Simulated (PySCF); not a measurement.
Run report: C2H6Si, geometry relaxation (part 1 of 4)

C2H6Si, SMILES C=C[SiH3], computed with N12/6-311+G**, RKS (PySCF 2.14.0).

The atoms were displaced at random from an optimised geometry. Figures and captions count atoms from 1; the log counts them from 0 in places.

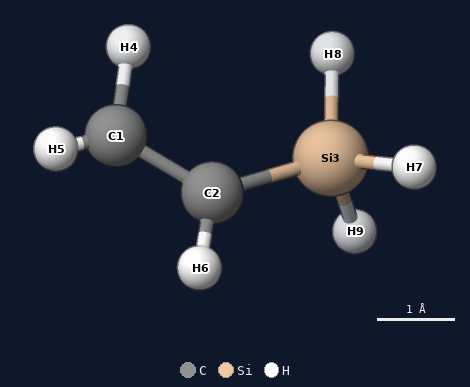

The structure as given in the input (ball-and-stick view, seen at a tilt; atoms are numbered from 1 in the order of the input). Bond lengths as drawn: C–C 1.47 Å, C–H 0.84 to 1.28 Å, C–Si 1.78 Å and H–Si 1.45 to 1.50 Å.

**Key numbers**

```json
{"quantity": "outcome", "value": "converged"}
{"quantity": "total energy", "value": "−369.282387 hartree"}
{"quantity": "basis functions", "value": "110"}
{"quantity": "HOMO", "value": "−6.65 eV"}
{"quantity": "LUMO", "value": "−1.30 eV"}
{"quantity": "dipole moment", "value": "0.66 D"}
{"quantity": "hardware", "value": "1 thread of Intel Xeon @ 2.50GHz (Skylake/Cascade Lake), 189 GiB of memory available, shared host"}
{"quantity": "wall time", "value": "8.6 min"}
{"quantity": "peak memory", "value": "1 GiB"}
```

**Input (job.py)**
```python
from pyscf import gto, dft
from pyscf.geomopt.geometric_solver import kernel as optimise

mol = gto.Mole()
mol.atom = '''
C       -0.774184       1.031897      -1.056227
C        0.046537       0.723994       0.125768
Si       0.567407      -0.876679       0.694192
H       -0.946387       0.001318      -1.790427
H       -1.145783       1.724441      -1.342495
H        0.139412       1.580942       0.746363
H        1.987009      -0.915757       0.983077
H        0.230382      -2.001858      -0.239777
H       -0.122489      -1.178080       1.996275
'''
mol.verbose = 3
mol.spin = 0
mol.basis = '6-311+g**'
mol.max_memory = 1860
mol.build()

ks = dft.RKS(mol)
ks.xc = 'n12'
ks = ks.density_fit(auxbasis='cc-pvqz-jkfit')
converged, mol_eq = optimise(ks, maxsteps=100, convergence_set='GAU_TIGHT')
print('converged:', converged)
print(mol_eq.tostring())

ks.reset(mol_eq)
mol = mol_eq
ks.kernel()
energy = ks.e_tot
print('Final energy', energy)
```

Command:
```bash
OMP_NUM_THREADS=1 python job.py
```

**Log**
```
#|     Arguments passed to driver run_optimizer():      |#
convergence_set           GAU_TIGHT
customengine              <pyscf.geomopt.geometric_solver.PySCFEngine object>
maxiter                   100
----------------------------------------------------------
Custom engine selected.
Bonds will be generated from interatomic distances less than 1.20 times sum of covalent radii
27 internal coordinates being used (instead of 27 Cartesians)
Internal coordinate system (atoms numbered from 1):
Distance 1-2
Distance 1-4
Distance 1-5
Distance 2-3
Distance 2-6
Distance 3-7
Distance 3-8
Distance 3-9
Angle 2-1-5
Angle 4-1-5
Angle 1-2-6
Angle 3-2-6
Angle 2-3-7
Angle 2-3-8
Angle 2-3-9
Angle 7-3-8
Angle 7-3-9
Angle 8-3-9
Out-of-Plane 1-2-4-5
Out-of-Plane 2-1-3-6
Dihedral 4-1-2-3
Dihedral 4-1-2-6
Dihedral 5-1-2-3
Dihedral 5-1-2-6
Dihedral 1-2-3-7
Dihedral 1-2-3-8
Dihedral 1-2-3-9
Dihedral 6-2-3-7
Dihedral 6-2-3-8
Dihedral 6-2-3-9
Translation-X 1-9
Translation-Y 1-9
Translation-Z 1-9
Rotation-A 1-9
Rotation-B 1-9
Rotation-C 1-9
<class 'geometric.internal.Distance'> : 8
<class 'geometric.internal.Angle'> : 10
<class 'geometric.internal.OutOfPlane'> : 2
<class 'geometric.internal.Dihedral'> : 10
<class 'geometric.internal.TranslationX'> : 1
<class 'geometric.internal.TranslationY'> : 1
<class 'geometric.internal.TranslationZ'> : 1
<class 'geometric.internal.RotationA'> : 1
<class 'geometric.internal.RotationB'> : 1
<class 'geometric.internal.RotationC'> : 1
> ===== Optimization Info: ====
> Job type: Energy minimization
> Maximum number of optimization cycles: 100
> Initial / maximum trust radius (Angstrom): 0.100 / 0.300
> Convergence Criteria:
> Will converge when all 5 criteria are reached:
>  |Delta-E| < 1.00e-06
>  RMS-Grad  < 1.00e-05
>  Max-Grad  < 1.50e-05
>  RMS-Disp  < 4.00e-05
>  Max-Disp  < 6.00e-05
> === End Optimization Info ===

Geometry optimization cycle 1
Cartesian coordinates (Angstrom)
 Atom        New coordinates             dX        dY        dZ
   C  -0.774184   1.031897  -1.056227    0.000000  0.000000  0.000000
   C   0.046537   0.723994   0.125768    0.000000  0.000000  0.000000
  Si   0.567407  -0.876679   0.694192    0.000000  0.000000 -0.000000
   H  -0.946387   0.001318  -1.790427    0.000000  0.000000  0.000000
   H  -1.145783   1.724441  -1.342495    0.000000 -0.000000  0.000000
   H   0.139412   1.580942   0.746363   -0.000000  0.000000  0.000000
   H   1.987009  -0.915757   0.983077    0.000000  0.000000  0.000000
   H   0.230382  -2.001858  -0.239777    0.000000  0.000000  0.000000
   H  -0.122489  -1.178080   1.996275    0.000000  0.000000 -0.000000

WARN: Mole.unit (angstrom) is changed to Bohr

converged SCF energy = -369.179317465346
--------------- DFRKS_Scanner gradients ---------------
         x                y                z
0 C    -0.2026157082     0.3993994575    -0.1460553952
1 C     0.0787598842    -0.0541811981     0.0986962729
2 Si     0.0064013097     0.0336884411    -0.0103235863
3 H    -0.0072453305    -0.0628822767    -0.0398239801
4 H     0.1476706765    -0.2956748858     0.1075208015
5 H    -0.0071960734    -0.0101287885    -0.0123506801
6 H    -0.0112231197    -0.0004317312    -0.0011293690
7 H    -0.0014549722    -0.0083039944    -0.0022192904
8 H    -0.0030845294    -0.0021869906     0.0058863022
----------------------------------------------
cycle 1: E = -369.179317465  dE = -369.179  norm(grad) = 0.607462
Step    0 : Gradient = 2.025e-01/4.711e-01 (rms/max) Energy = -369.1793174653
Hessian Eigenvalues: 2.30000e-02 2.30000e-02 2.51731e-02 ... 3.55507e-01 3.82256e-01 9.34863e-01

Geometry optimization cycle 2
Cartesian coordinates (Angstrom)
 Atom        New coordinates             dX        dY        dZ
   C  -0.704371   0.839663  -1.005872    0.069813 -0.192234  0.050355
   C   0.000665   0.763178   0.099518   -0.045872  0.039184 -0.026250
  Si   0.547826  -0.875722   0.689858   -0.019581  0.000957 -0.004334
   H  -0.941766   0.059541  -1.710431    0.004621  0.058223  0.079996
   H  -1.107291   1.736847  -1.321635    0.038492  0.012406  0.020860
   H   0.098791   1.668289   0.688386   -0.040621  0.087347 -0.057977
   H   2.002277  -0.903955   0.961596    0.015268  0.011802 -0.021481
   H   0.214348  -1.942257  -0.274293   -0.016034  0.059601 -0.034516
   H  -0.129731  -1.188502   1.970469   -0.007242 -0.010422 -0.025806
converged SCF energy = -369.277152271445
--------------- DFRKS_Scanner gradients ---------------
         x                y                z
0 C     0.0034766427     0.0116777222     0.0158759018
1 C    -0.0000473827     0.0037921055    -0.0091372057
2 Si    -0.0078135442     0.0073195790    -0.0120195861
3 H    -0.0053934956     0.0095136331    -0.0060257511
4 H     0.0132594812    -0.0350137984     0.0091039190
5 H    -0.0032368381     0.0033164131     0.0000034864
6 H    -0.0002616302     0.0006795011     0.0003800983
7 H     0.0004583044    -0.0019355415     0.0018987984
8 H    -0.0004585825     0.0003580903     0.0002015287
----------------------------------------------
cycle 2: E = -369.277152271  dE = -0.0978348  norm(grad) = 0.0492761
Step    1 : Displace = 9.405e-02/2.168e-01 (rms/max) Trust = 1.000e-01 (=) Grad = 1.643e-02/3.853e-02 (rms/max) E (change) = -369.2771522714 (-9.783e-02) Quality = 0.952
Hessian Eigenvalues: 2.29903e-02 2.30000e-02 2.50599e-02 ... 3.80048e-01 3.88217e-01 8.19713e-01

Geometry optimization cycle 3
Cartesian coordinates (Angstrom)
 Atom        New coordinates             dX        dY        dZ
   C  -0.757371   0.944450  -1.069694   -0.053000  0.104787 -0.063822
   C  -0.069422   0.688757   0.047056   -0.070086 -0.074421 -0.052463
  Si   0.563862  -0.909901   0.731790    0.016036 -0.034178  0.041932
   H  -0.928462   0.089631  -1.687841    0.013304  0.030090  0.022590
   H  -1.116901   1.895864  -1.396048   -0.009611  0.159018 -0.074413
   H   0.094178   1.568645   0.656014   -0.004613 -0.099644 -0.032372
   H   2.025934  -0.880177   0.975600    0.023657  0.023778  0.014004
   H   0.255292  -1.996972  -0.214777    0.040944 -0.054715  0.059515
   H  -0.084814  -1.210737   2.027348    0.044917 -0.022235  0.056878
converged SCF energy = -369.278994721333
--------------- DFRKS_Scanner gradients ---------------
         x                y                z
0 C    -0.0114863324     0.0268600240    -0.0070723312
1 C     0.0039653807    -0.0226779041    -0.0037498159
2 Si     0.0014623564     0.0019686158     0.0032031300
3 H     0.0077654329     0.0010191792     0.0126544155
4 H     0.0006660107    -0.0061428489    -0.0014240118
5 H    -0.0038692391     0.0003400633    -0.0055502004
6 H     0.0015751893    -0.0016950602     0.0009979838
7 H    -0.0001645629     0.0015026640     0.0007382294
8 H     0.0000964067    -0.0010561126     0.0003301494
----------------------------------------------
cycle 3: E = -369.278994721  dE = -0.00184245  norm(grad) = 0.0422108
Step    2 : Displace = 1.015e-01/1.723e-01 (rms/max) Trust = 1.414e-01 (+) Grad = 1.407e-02/3.006e-02 (rms/max) E (change) = -369.2789947213 (-1.842e-03) Quality = 0.262
Hessian Eigenvalues: 2.28717e-02 2.30000e-02 2.41725e-02 ... 3.78485e-01 4.32748e-01 7.68798e-01

Geometry optimization cycle 4
Cartesian coordinates (Angstrom)
 Atom        New coordinates             dX        dY        dZ
   C  -0.737204   0.889820  -1.065325    0.020167 -0.054630  0.004369
   C  -0.060199   0.726624   0.083899    0.009223  0.037867  0.036843
  Si   0.555005  -0.896628   0.728138   -0.008857  0.013272 -0.003652
   H  -0.959548   0.058917  -1.730976   -0.031086 -0.030714 -0.043134
   H  -1.090703   1.849048  -1.383527    0.026199 -0.046816  0.012521
   H   0.112831   1.607978   0.691053    0.018653  0.039333  0.035040
   H   2.015851  -0.872311   0.960768   -0.010083  0.007866 -0.014832
   H   0.236666  -1.960133  -0.246554   -0.018626  0.036839 -0.031777
   H  -0.090656  -1.216069   2.020025   -0.005843 -0.005332 -0.007322
converged SCF energy = -369.282074061901
--------------- DFRKS_Scanner gradients ---------------
         x                y                z
0 C    -0.0073868637     0.0110190239    -0.0087426740
1 C     0.0067316955    -0.0027879882     0.0096578573
2 Si     0.0004429038     0.0010663096     0.0007727587
3 H    -0.0015447846    -0.0034817079    -0.0039999108
4 H     0.0017370706    -0.0055449154     0.0014873529
5 H    -0.0001365764     0.0004010277     0.0008155794
6 H     0.0002153121    -0.0005791773     0.0002486712
7 H    -0.0000835705     0.0001212928    -0.0000290302
8 H    -0.0000820355    -0.0000803361    -0.0001060725
----------------------------------------------
cycle 4: E = -369.282074062  dE = -0.00307934  norm(grad) = 0.0216456
Step    3 : Displace = 4.675e-02/6.009e-02 (rms/max) Trust = 1.414e-01 (=) Grad = 7.215e-03/1.589e-02 (rms/max) E (change) = -369.2820740619 (-3.079e-03) Quality = 0.940
Hessian Eigenvalues: 2.28249e-02 2.29999e-02 2.40318e-02 ... 3.82753e-01 4.37953e-01 7.61780e-01

Geometry optimization cycle 5
Cartesian coordinates (Angstrom)
 Atom        New coordinates             dX        dY        dZ
   C  -0.724045   0.874485  -1.051200    0.013159 -0.015335  0.014125
   C  -0.063086   0.741717   0.090858   -0.002887  0.015094  0.006959
  Si   0.544189  -0.892285   0.715913   -0.010815  0.004343 -0.012225
   H  -0.931403   0.030113  -1.685396    0.028145 -0.028804  0.045580
   H  -1.081597   1.827529  -1.394321    0.009106 -0.021520 -0.010795
   H   0.114913   1.625705   0.691071    0.002082  0.017727  0.000018
   H   2.005503  -0.864674   0.938376   -0.010348  0.007637 -0.022391
   H   0.221299  -1.946346  -0.268288   -0.015367  0.013787 -0.021733
   H  -0.094002  -1.221064   2.009281   -0.003346 -0.004995 -0.010744
converged SCF energy = -369.28226571901
--------------- DFRKS_Scanner gradients ---------------
         x                y                z
0 C     0.0011287020    -0.0002040797     0.0022378809
1 C    -0.0024335357     0.0017120708    -0.0046434981
2 Si    -0.0005771978     0.0000944551    -0.0013203806
3 H     0.0008068532     0.0012727432     0.0016626983
4 H     0.0014066140    -0.0031396865     0.0017323207
5 H    -0.0000613283     0.0003564013     0.0004978554
6 H    -0.0002561487     0.0000812703    -0.0000141302
7 H     0.0001073422    -0.0003439876    -0.0000403685
8 H    -0.0001460670     0.0002850107    -0.0000627180
----------------------------------------------
cycle 5: E = -369.282265719  dE = -0.000191657  norm(grad) = 0.00770624
Step    4 : Displace = 2.889e-02/6.014e-02 (rms/max) Trust = 2.000e-01 (+) Grad = 2.569e-03/5.515e-03 (rms/max) E (change) = -369.2822657190 (-1.917e-04) Quality = 0.514
Hessian Eigenvalues: 2.25703e-02 2.30006e-02 2.36588e-02 ... 4.05625e-01 5.46940e-01 7.19429e-01

Geometry optimization cycle 6
Cartesian coordinates (Angstrom)
 Atom        New coordinates             dX        dY        dZ
   C  -0.730506   0.879933  -1.061181   -0.006461  0.005448 -0.009981
   C  -0.068306   0.726133   0.082656   -0.005220 -0.015584 -0.008202
  Si   0.549340  -0.898690   0.725271    0.005151 -0.006405  0.009357
   H  -0.951771   0.049461  -1.712318   -0.020369  0.019347 -0.026922
   H  -1.077149   1.844621  -1.391263    0.004448  0.017092  0.003059
   H   0.114014   1.609006   0.682421   -0.000899 -0.016699 -0.008650
   H   2.011077  -0.859241   0.946001    0.005574  0.005433  0.007625
   H   0.232832  -1.960921  -0.251391    0.011533 -0.014575  0.016896
   H  -0.085271  -1.223098   2.021534    0.008732 -0.002034  0.012253
converged SCF energy = -369.282365813834
--------------- DFRKS_Scanner gradients ---------------
         x                y                z
0 C    -0.0003766618     0.0007972083    -0.0001922555
1 C    -0.0004750294     0.0001812799    -0.0012073935
2 Si     0.0002367042     0.0001326671     0.0003842604
3 H     0.0000942582     0.0007424197     0.0002797098
4 H     0.0006859453    -0.0015804368     0.0008058855
5 H    -0.0001584750    -0.0000804451     0.0000101195
6 H    -0.0000235442    -0.0001365186     0.0000452331
7 H     0.0000157790     0.0001130954    -0.0000930641
8 H    -0.0000720032    -0.0000097134     0.0000255751
----------------------------------------------
cycle 6: E = -369.282365814  dE = -0.000100095  norm(grad) = 0.00266244
Step    5 : Displace = 2.058e-02/3.959e-02 (rms/max) Trust = 2.000e-01 (=) Grad = 8.875e-04/1.902e-03 (rms/max) E (change) = -369.2823658138 (-1.001e-04) Quality = 0.945
Hessian Eigenvalues: 2.21808e-02 2.30013e-02 2.34820e-02 ... 4.06568e-01 4.99992e-01 6.79006e-01

Geometry optimization cycle 7
Cartesian coordinates (Angstrom)
 Atom        New coordinates             dX        dY        dZ
   C  -0.729646   0.877648  -1.060850    0.000860 -0.002285  0.000331
   C  -0.067711   0.728257   0.086236    0.000595  0.002124  0.003580
  Si   0.548581  -0.899294   0.723637   -0.000759 -0.000605 -0.001633
   H  -0.947864   0.038116  -1.705035    0.003907 -0.011345  0.007283
   H  -1.077803   1.840573  -1.400361   -0.000654 -0.004048 -0.009099
   H   0.117728   1.611417   0.684773    0.003714  0.002411  0.002352
   H   2.010926  -0.859064   0.940755   -0.000151  0.000176 -0.005246
   H   0.229741  -1.959498  -0.254435   -0.003091  0.001423 -0.003044
   H  -0.082574  -1.226649   2.020634    0.002697 -0.003550 -0.000900
converged SCF energy = -369.282376301832
--------------- DFRKS_Scanner gradients ---------------
         x                y                z
0 C    -0.0009042780     0.0014302487    -0.0010968348
1 C     0.0005902864     0.0000256198     0.0009471280
2 Si     0.0000441452    -0.0001429691     0.0001146204
3 H     0.0000328200    -0.0007071493    -0.0002887843
4 H     0.0002174264    -0.0004506260     0.0002429239
5 H     0.0000065375    -0.0000464680     0.0001837426
6 H    -0.0000186743    -0.0000153569     0.0000232530
7 H     0.0000411154     0.0000348262    -0.0000496928
8 H    -0.0000466331     0.0000317402    -0.0000383203
----------------------------------------------
cycle 7: E = -369.282376302  dE = -1.0488e-05  norm(grad) = 0.0025078
Step    6 : Displace = 6.294e-03/1.183e-02 (rms/max) Trust = 2.828e-01 (+) Grad = 8.359e-04/2.017e-03 (rms/max) E (change) = -369.2823763018 (-1.049e-05) Quality = 0.710
Hessian Eigenvalues: 2.07574e-02 2.30023e-02 2.33013e-02 ... 4.06271e-01 5.58384e-01 6.12185e-01

Geometry optimization cycle 8
Cartesian coordinates (Angstrom)
 Atom        New coordinates             dX        dY        dZ
   C  -0.729625   0.874575  -1.061214    0.000021 -0.003073 -0.000363
   C  -0.068229   0.725502   0.085022   -0.000519 -0.002755 -0.001214
  Si   0.549359  -0.900864   0.723783    0.000778 -0.001570  0.000145
   H  -0.950287   0.037287  -1.705787   -0.002423 -0.000828 -0.000753
   H  -1.076616   1.838597  -1.401018    0.001187 -0.001976 -0.000657
   H   0.118398   1.609629   0.681635    0.000670 -0.001789 -0.003138
   H   2.011918  -0.858133   0.939036    0.000992  0.000931 -0.001719
   H   0.230483  -1.962651  -0.252542    0.000741 -0.003153  0.001893
   H  -0.079594  -1.227760   2.021998    0.002979 -0.001111  0.001365
converged SCF energy = -369.282381100697
--------------- DFRKS_Scanner gradients ---------------
         x                y                z
0 C    -0.0002143468     0.0002500674    -0.0002999693
1 C     0.0000544116     0.0001305820     0.0001496128
2 Si     0.0000217190    -0.0000973772     0.0000771195
3 H     0.0000617042    -0.0000464745    -0.0000137526
4 H     0.0000798657    -0.0000981843     0.0000876395
5 H    -0.0000202000    -0.0000308094     0.0000737124
6 H    -0.0000181435     0.0000173908     0.0000243171
7 H     0.0000337677     0.0000321138    -0.0000425417
8 H    -0.0000391010     0.0000078421    -0.0000244769
----------------------------------------------
cycle 8: E = -369.282381101  dE = -4.79887e-06  norm(grad) = 0.00054845
Step    7 : Displace = 1.730e-03/2.840e-03 (rms/max) Trust = 2.828e-01 (=) Grad = 1.828e-04/4.455e-04 (rms/max) E (change) = -369.2823811007 (-4.799e-06) Quality = 1.125
Hessian Eigenvalues: 1.86080e-02 2.30002e-02 2.32205e-02 ... 4.05375e-01 5.66826e-01 6.01441e-01

Geometry optimization cycle 9
Cartesian coordinates (Angstrom)
 Atom        New coordinates             dX        dY        dZ
   C  -0.730101   0.869506  -1.061724   -0.000476 -0.005068 -0.000511
   C  -0.067803   0.721704   0.083566    0.000427 -0.003798 -0.001456
  Si   0.551150  -0.903331   0.723572    0.001790 -0.002468 -0.000211
   H  -0.953002   0.032330  -1.705366   -0.002715 -0.004958  0.000421
   H  -1.077011   1.833784  -1.402883   -0.000395 -0.004812 -0.001865
   H   0.120311   1.607140   0.677738    0.001913 -0.002488 -0.003897
   H   2.014090  -0.858776   0.935992    0.002172 -0.000642 -0.003044
   H   0.231033  -1.966974  -0.250282    0.000550 -0.004322  0.002260
   H  -0.074798  -1.229241   2.023525    0.004796 -0.001481  0.001527
converged SCF energy = -369.282382033246
--------------- DFRKS_Scanner gradients ---------------
         x                y                z
0 C     0.0002635909    -0.0002880334     0.0003025842
1 C    -0.0001776727     0.0000655500    -0.0001811996
2 Si    -0.0000241242    -0.0000178952    -0.0000070828
3 H     0.0000300155     0.0001257289    -0.0000007953
4 H    -0.0000685590     0.0002270053    -0.0000828492
5 H    -0.0000395566     0.0000068209    -0.0000016560
6 H    -0.0000151770     0.0000450406     0.0000303990
7 H     0.0000257555     0.0000246070    -0.0000203543
8 H    -0.0000328643    -0.0000194891    -0.0000161391
----------------------------------------------
cycle 9: E = -369.282382033  dE = -9.32548e-07  norm(grad) = 0.000633764
Step    8 : Displace = 9.808e-04/1.388e-03 (rms/max) Trust = 3.000e-01 (+) Grad = 2.113e-04/4.940e-04 (rms/max) E (change) = -369.2823820332 (-9.325e-07) Quality = 0.511
Hessian Eigenvalues: 7.73275e-03 2.27771e-02 2.30196e-02 ... 4.06840e-01 5.66785e-01 8.67018e-01
```
